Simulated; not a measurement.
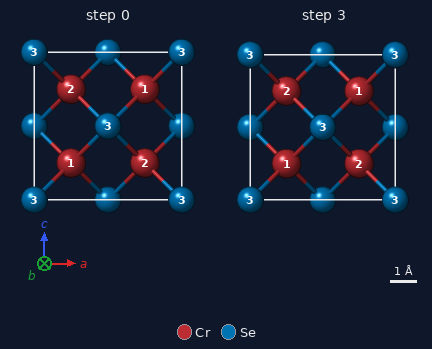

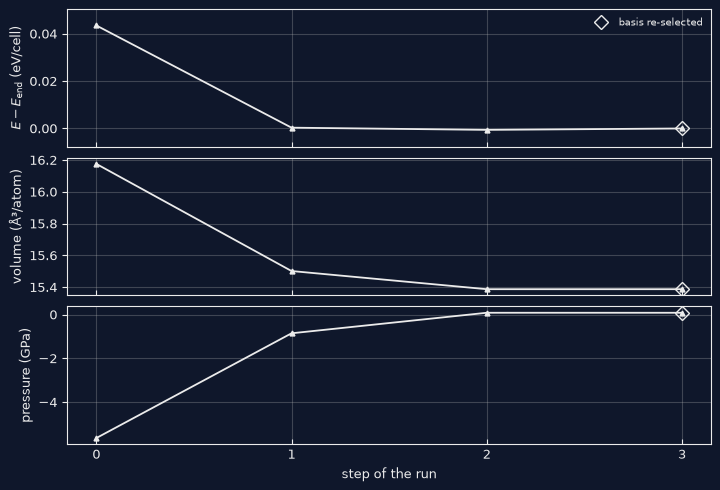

First and last geometry of a relaxation of crystalline Cr$_{2}$Se (built on the fluorite_225 type) (coarse preliminary run), with the history of the run. Style: ball-and-stick. Shown: the conventional cell (4 times the calculation's cell), along the b axis. Lengths and directions refer to the drawn axes.

Case: fluorite type (Fm-3m, No. 225).

All numbers below come from DFT PBE, scalar-relativistic, plane waves, PAW.

Input file:
```yaml
crystal:
  lattice:
    - [0.0, 2.8950187414, 2.8950187414]
    - [2.8950187414, 0.0, 2.8950187414]
    - [2.8950187414, 2.8950187414, 0.0]
  atoms:
    - { symbol: Cr, position: [0.25, 0.25, 0.25], spin: 2.39 }
    - { symbol: Cr, position: [0.75, 0.75, 0.75], spin: 2.39 }
    - { symbol: Se, position: [0.0, 0.0, 0.0] }
basis:
  ecutwfc: 420
kpoints:
  mp_grid: { grid: [6, 6, 6] }
hamiltonian:
  xc: pbe
scf:
  occupations: { method: gaussian, width: 0.1 }
  lower_state_search: "off"
output:
  forces: true
  stress: true
  eigenvalues: true
  populations: true
magnetization:
  spin_polarized: true
relax:
  adjacent_minimum: "off"
  f_tol: 0.04
  max_steps: 70
  cell: { stress_tol: 0.4 }
```

Command:
```bash
dft run input.yaml --threads 1 --pin off --max-ram 2560MiB --backend cpu --events-out ev --progress --plain --runs-dir out
```

### Read the history and describe the run.

It converged. The atoms keep their places relative to the cell (all moves are under 0.005 Å). The drawn cell changes as follows: a = b = c 5.790 → 5.694 Å (−1.7 %); the volume changes by −4.9 %. Near-neighbour distances that change, for instance: Cr1–Se3 2.507 → 2.466 Å. The space group stays Fm-3m (No. 225). Over 2 accepted moves (3 points after the start) the energy falls by 43.5 meV per cell of the calculation. All forces vanish by symmetry, so only the cell relaxes. The pressure goes from −5.64 to 0.08 GPa. The SCF was repeated once at an unchanged geometry on a basis and grid sized afresh for the cell, which shifted the energy by 0.6 meV per cell of the calculation at most.

Time and hardware: the PBE cell relaxation behind this (3 atoms in its input) needed 12 s (wall time) on one thread of Arm Neoverse V1, with a peak memory of 0.34 GiB. The host was shared, so the time is rough. The program was a development build.
